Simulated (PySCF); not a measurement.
## Core-level calculation of C3H5AlS

- system: C3H5AlS, SMILES C#CC[S][AlH2]
- method: delta-SCF UKS PBE0, pcX-2 on the ionised atom, pcseg-1 elsewhere, spin-free X2C (PySCF 2.14.0)

Figures and captions count atoms from 1; the log counts them from 0 in places.

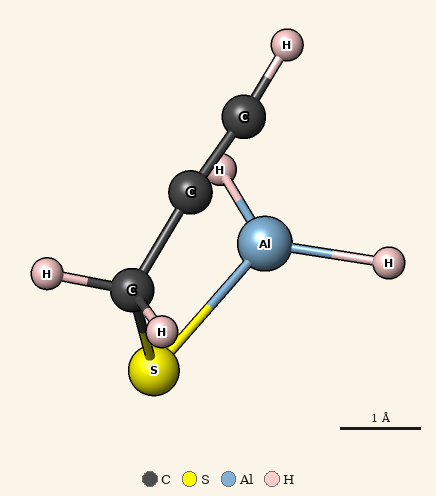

The input geometry (ball-and-stick view, seen at a tilt). Sticks mark near contacts. Bond lengths as drawn: Al–H 1.59 Å, Al–S 2.28 Å, C–C 1.22 to 1.45 Å, C–H 1.08 to 1.10 Å and C–S 1.85 Å.

### Input file
```
{"job": {"kind": "xps", "xc": "PBE0"}, "charge": 0, "multiplicity": 1}
C     -0.612810     1.344655     0.444679
C     -0.890011     0.167952     0.273085
C     -0.988594    -1.252371    -0.006796
S      0.667655    -1.744741    -0.653763
Al     1.457271     0.371147    -0.308615
H     -0.507864     2.400952     0.628861
H     -1.770176    -1.446946    -0.757197
H     -1.232868    -1.814120     0.908053
H      1.635132     1.306211    -1.581998
H      2.305049     0.624787     1.012263
```

The first line tells a small driver script what to run in PySCF; the rest is the geometry in Å.

Run as:
```bash
OMP_NUM_THREADS=1 python <driver script> task.json out
```

### Output
```
ground state, core basis on atom 0 (C), 134 functions
  cycle   1  E = -758.84975938  |g| = 3.20e-01
  cycle   2  E = -758.84796365  |g| = 3.39e-01
  cycle   3  E = -758.87885114  |g| = 1.10e-01
  cycle   4  E = -758.88139037  |g| = 4.71e-02
  cycle   5  E = -758.88199337  |g| = 9.69e-03
  cycle   6  E = -758.88201604  |g| = 2.19e-03
  cycle   7  E = -758.88201898  |g| = 2.69e-04
  E(ground) = -758.88213696 Eh
hole in C 1s of atom 0
  cycle   1  E = -747.60029654  |g| = 1.51e+00
  cycle   2  E = -744.32550898  |g| = 2.52e+00
  cycle   3  E = -747.72398732  |g| = 7.98e-01
[... 81 cycles left out ...]
  cycle   9  E = -701.41440130  |g| = 4.55e-04
  E(ion) = -701.41447991 Eh   <S^2> = 0.7520   hole on atom = 1.000   binding energy = 1564.801 eV
hole in Al 2p of atom 4
  cycle   1  E = -755.68714429  |g| = 1.08e+00
  cycle   2  E = -755.68581007  |g| = 8.54e-01
  cycle   3  E = -755.93789226  |g| = 2.11e-01
  cycle   4  E = -755.96572788  |g| = 9.24e-02
  cycle   5  E = -755.96907024  |g| = 5.82e-02
  cycle   6  E = -755.97082432  |g| = 6.10e-03
  cycle   7  E = -755.97084730  |g| = 1.73e-03
  cycle   8  E = -755.97084926  |g| = 6.13e-04
  cycle   9  E = -755.97084953  |g| = 1.92e-04
  E(ion) = -755.97090877 Eh   <S^2> = 0.7526   hole on atom = 1.003   binding energy = 80.245 eV
  2p3/2 = 79.981 eV   2p1/2 = 80.425 eV
```

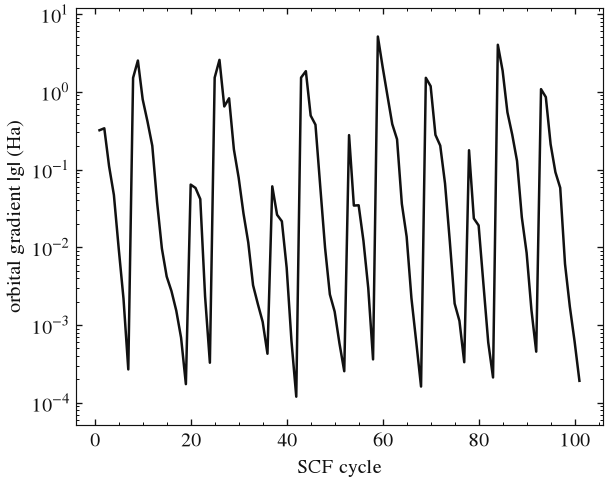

Convergence of the self-consistent field: orbital gradient |g| against the SCF cycle. All cycles printed in the log are drawn one after another.

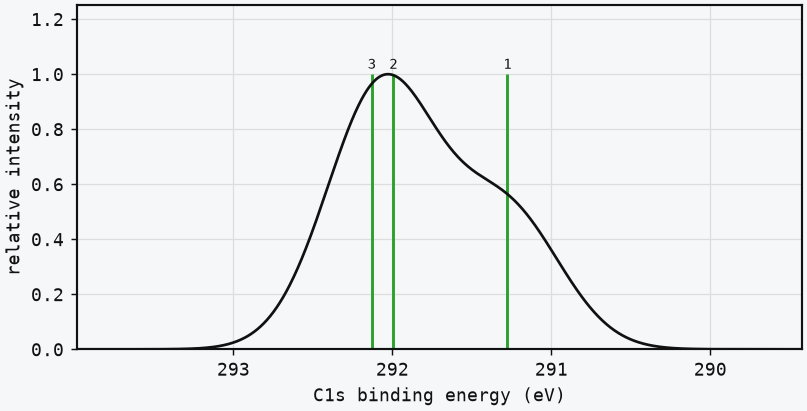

C1s binding energies by ΔSCF of the atoms computed, labelled by atom number, with a Gaussian envelope of 0.8 eV full width. They run from 291.28 eV (atom 1) to 292.13 eV (atom 3).

### Summary

- outcome: converged
- hardware: 1 CPU thread, shared host
- wall time: 43 s
- peak memory: 0.53 GiB

Hardware: one thread of Arm Neoverse V1. The machine was shared with other jobs.
